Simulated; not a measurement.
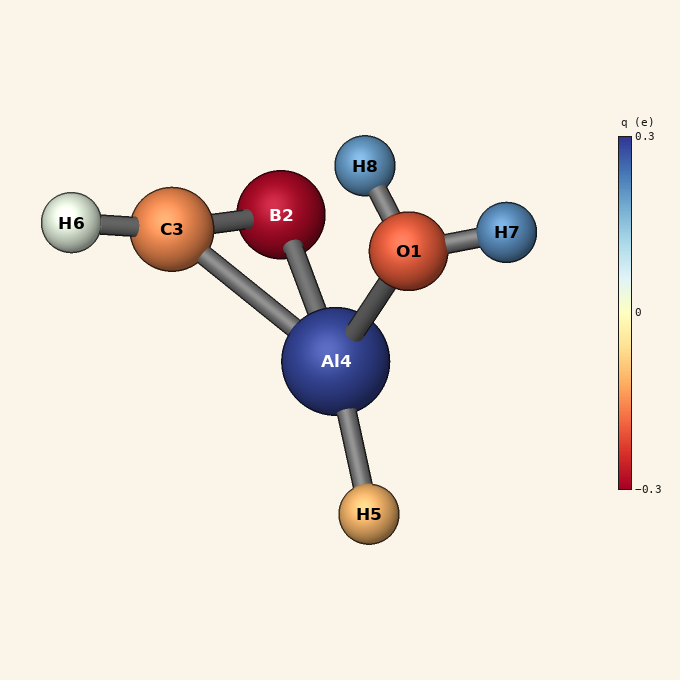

Atoms are coloured by their Mulliken charges. The computed structure is the end point of a PBE-D4/def2-SVP optimisation. No frequency run is at hand to confirm it as a minimum. Method: RKS PBE-D4/def2-SVP.

List the Mulliken charges.

```csv
atom,value (e)
O1,−0.19
B2,−0.29
C3,−0.15
Al4,0.28
H5,−0.10
H6,0.04
H7,0.21
H8,0.20
```

Mulliken values depend strongly on the basis set and can even reverse the polarity of a bond.

Time and hardware: the run behind this (8 atoms in its input) needed 54 s of wall time on 2 threads of Arm Neoverse V1. The host was shared with other jobs. The program was a development build.
